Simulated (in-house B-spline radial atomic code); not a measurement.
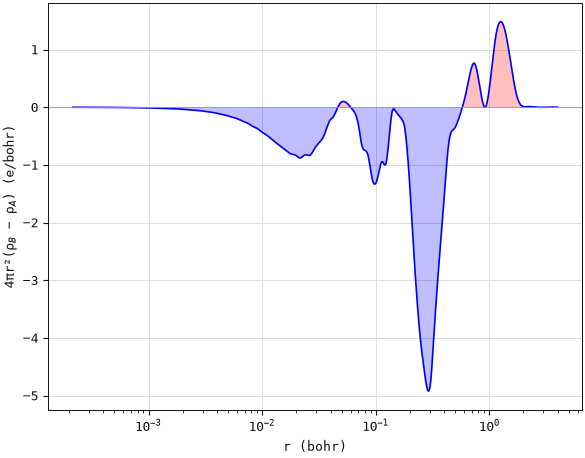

Np⁵⁴⁺ (Z = 93, 39 electrons) was computed in two configurations: [Ar] 3d10 4s2 4p5 4d3 7d1 (4p1/2: 1, 4p3/2: 4, 4d5/2: 3, 7d3/2: 1); [Kr] 4d3 (4d3/2: 1, 4d5/2: 2). The calculation used an in-house B-spline radial code at this level: Dirac-Hartree-Fock, average of configuration, Fermi nucleus, basis-set limit.

The plot shows the radial density of run B less that of run A; on the logarithmic r axis, areas aren't charges.

**Which run is A and which is B? Where does the charge move?**

A is [Kr] 4d3 (4d3/2: 1, 4d5/2: 2); B is [Ar] 3d10 4s2 4p5 4d3 7d1 (4p1/2: 1, 4p3/2: 4, 4d5/2: 3, 7d3/2: 1). B holds 0.88 electrons more than A where the difference is positive (most at r = 1.3 bohr) and 0.88 electrons fewer where it is negative (most at r = 0.29 bohr), with no net change. The energy of B less that of A is 2931 eV.

Cost: of two timed runs behind this, the shorter took 0.34 s of wall time and the longer 0.41 s, on one thread (processor not recorded).
